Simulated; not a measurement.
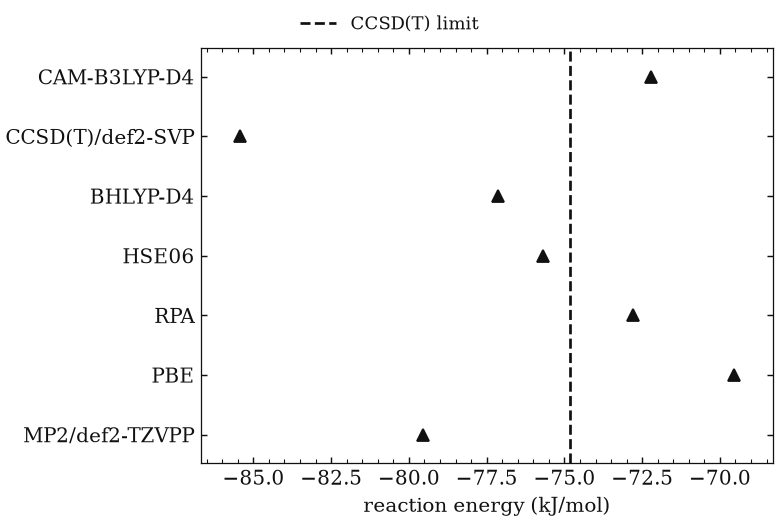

Electronic reaction energy of CH₃FTe (FC[TeH]) + BNH₃F (NBF) → BNH₃TeF (NB(F)[TeH]) + CH₃F (CF) (SMILES in brackets) at several levels (functionals in def2-TZVPP unless a basis is named), isolated molecules at PBE0-D4 triple-zeta geometries, minima by their frequencies, no zero-point or thermal terms. The line is frozen-core CCSD(T) at the basis limit (MP2 extrapolated from triple and quadruple zeta, plus CCSD(T) less MP2 in a smaller set). RPA holds a correlation term that converges slowly with the basis, so part of the distance to the limit is basis error. No dispersion term is added to HSE06 and PBE. The distance of CCSD(T)/def2-SVP and MP2/def2-TZVPP to the limit includes basis error. Core potentials past Kr.

**What do zero-point energy and temperature add?**

Zero-point change 3.4 kJ/mol; at 298.15 K and 1 bar the CCSD(T) limit plus thermal terms gives an enthalpy of reaction of −70.3 and a free energy of −67.6 kJ/mol (harmonic PBE0-D4 modes, ideal gas).

**Give the values.**

| level | kJ/mol | less CCSD(T) limit |
| --- | --- | --- |
| CAM-B3LYP-D4 | −72.2 | 2.6 |
| CCSD(T)/def2-SVP | −85.4 | −10.6 |
| BHLYP-D4 | −77.1 | −2.3 |
| HSE06 | −75.7 | −0.9 |
| RPA | −72.8 | 2.1 |
| PBE | −69.6 | 5.3 |
| MP2/def2-TZVPP | −79.5 | −4.7 |
| CCSD(T) limit | −74.8 | 0.0 |

Known limits of this run: outer-core shells are correlated without core-valence functions, which makes the correlated values less sure; spin-orbit coupling is left out, and with Te it can shift these values.
